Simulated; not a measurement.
# Layer-resolved density of states of 12 layers of MgO(110)

The density of states of 12 layers of MgO(110), projected onto the atoms of each layer (PBE, 10 × 6 k-points in the plane). Symbols along the top name the layers, the dashed line is the valence edge. The brightest or darkest 1 % of values share one colour.

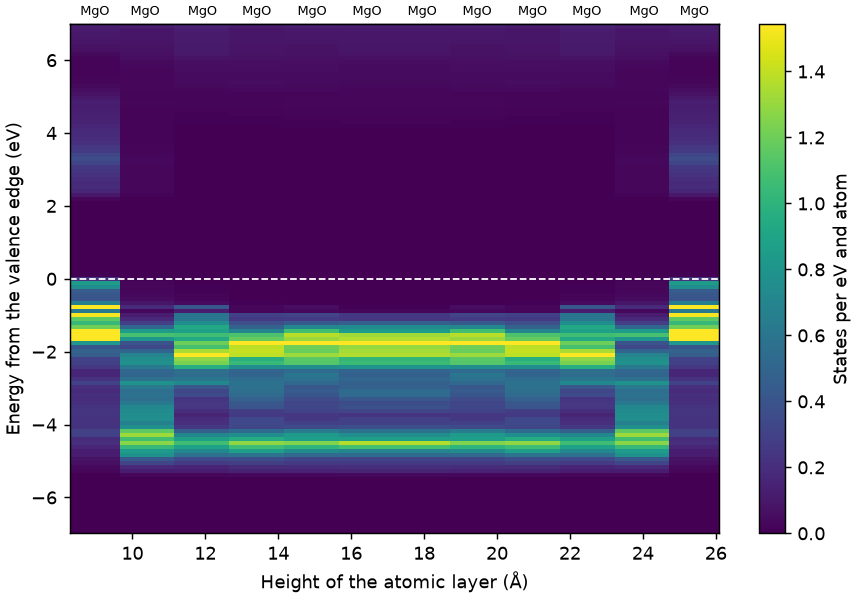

On this mesh of k-points the gap is 2.13 eV, and no layer has states in it.

Values given without a source come from calculations.

Cost of the run (SCF and DOS, PBE, MgO, 24 atoms, k-mesh 10×6×1, cutoff 420 eV): 66 s of wall time on 4 threads of Arm Neoverse V1, shared host.
